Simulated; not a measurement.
## Electronic structure of SiH4···NH3 in real space

```xyz
9

Si    0.4007   -0.2534   -0.4922
N    -0.2669   -0.2045    2.4527
H    -0.8268   -0.8023    3.0776
H     0.0997    0.5529    3.0474
H     1.0225   -0.4011   -1.8605
H     0.2961    1.2125   -0.1919
H    -0.9441   -0.9169   -0.5151
H     1.2987   -0.9191    0.4740
H     0.5693   -0.7702    2.1876
```

Not at a stationary point (largest force 0.7 eV/Å).

Level of theory: RKS PBE-D4/def2-SVP.

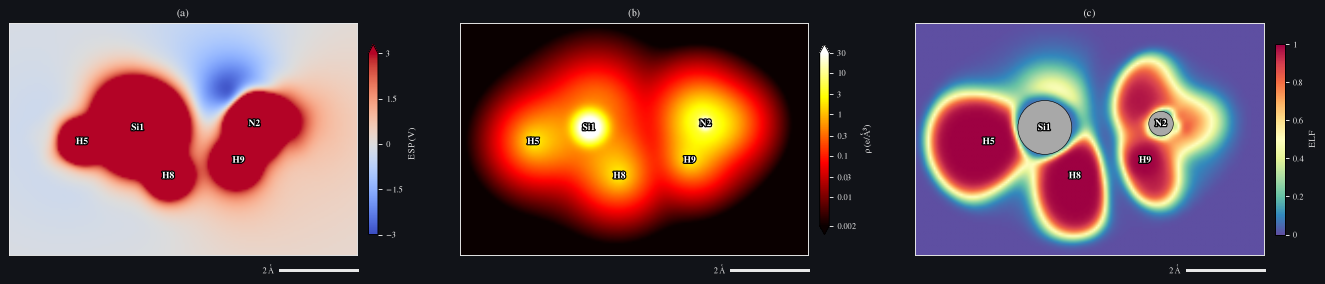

Figure 1. (a) molecular electrostatic potential; (b) electron density; (c) electron localisation function on the plane of atoms H5, Si1 and H8. Grey discs cover the atomic cores in the ELF map.

> What does the map show?

Atoms in the plane: Si, N and H.
H8···H9 (1.87 Å): the density falls to about 0.12 e/Å³ on the way; the ELF dips to about 0.10 between them.
N–H (1.04 Å): ρ at the midpoint is about 2.7 e/Å³; the ELF climbs to about 1 towards the hydrogen, as it does in any bond to H (an ordinary covalent bond to hydrogen).
Si–H (1.48 Å): the density is about 0.76 e/Å³ at the midpoint; the ELF climbs to about 1 towards the hydrogen.
The ELF also peaks beside N2, away from the bonds: lone-pair regions.
Outside the dense part of the complex the potential is most negative (−2.8 V) near N2.

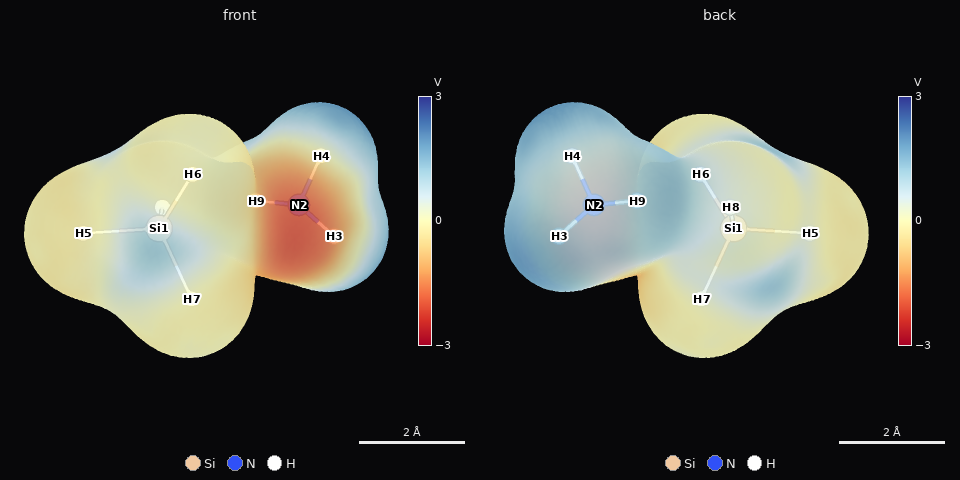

Figure 2. The electrostatic potential painted on the density surface at 0.004 e/bohr³, seen from the front and from behind; red is negative and blue positive.

> Where is the surface potential most negative and most positive?

The most negative region (about −2.0 V) lies over N2, the most positive (about +1.9 V) over H3 and H4. N2 is a likely acceptor of a hydrogen bond.

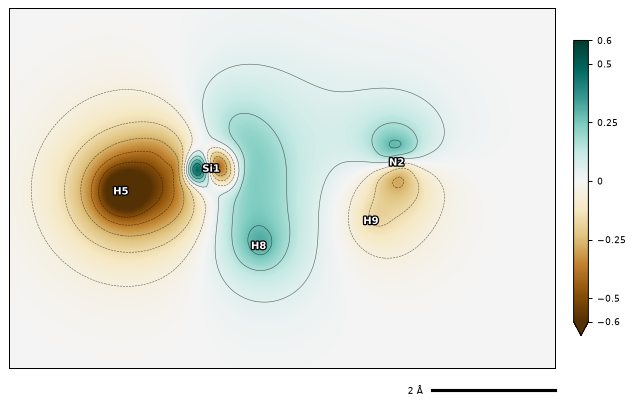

Figure 3. The HOMO−1 on the plane of atoms H5, Si1 and H8 (values in Å⁻³ᐟ²; the overall sign is arbitrary).

> Where does this orbital lie, and at what energy?

Its weight (Hirshfeld) is mainly on Si1 (about 40 %) and H5 (about 40 %). Its energy is −7.86 eV.

Run time: the PBE-D4/def2-SVP relaxation behind this (9 atoms in its input) took 12 s on 2 threads of Arm Neoverse V2, with a peak memory of 0.11 GiB. Launch command: `dft run input.yaml --threads 2 --pin off --max-ram 3072MiB --backend cpu --events-out ev --progress --plain --runs-dir out`. The host was shared with other jobs. The program was a development build.
